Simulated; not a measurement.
# Structure of TiC

TiC in the cubic space group Pm3̄m; a = 2.711 Å. This is the relaxed structure, by PBE.

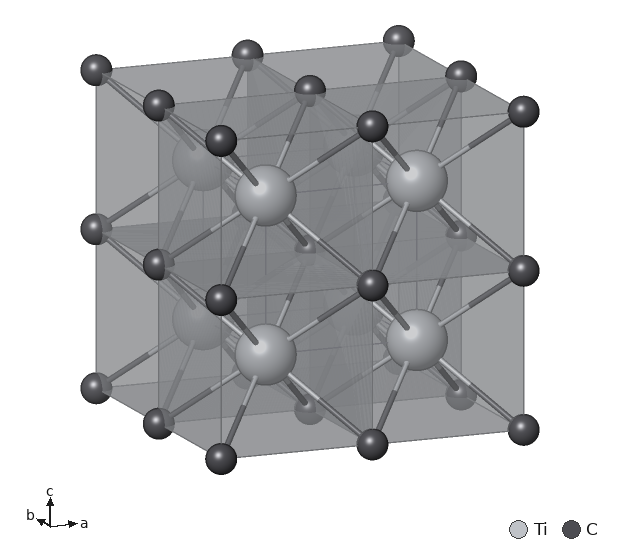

The Ti atoms sit inside the shaded polyhedra. Thin lines mark the conventional cell. Atoms beyond the cell are drawn where they complete the neighbours of those inside.

Each Ti has eight C neighbours, 2.35 Å away, at the corners of a regular cube. The TiC₈ cubes share faces, edges and corners with one another. Each C is bound to eight Ti. Taken together, the bonds run through the whole crystal in three dimensions.

With 1 formula unit in a cell of 19.9 Å³ the density is 4.99 g/cm³. This arrangement was built for the calculation; it isn't taken from a measured crystal.

Measured cost: 4.8 s on 2 threads of Arm Neoverse V1, shared host (cell relaxation, PBE, TiC, 2 atoms, k-mesh 16×16×16, cutoff 420 eV).
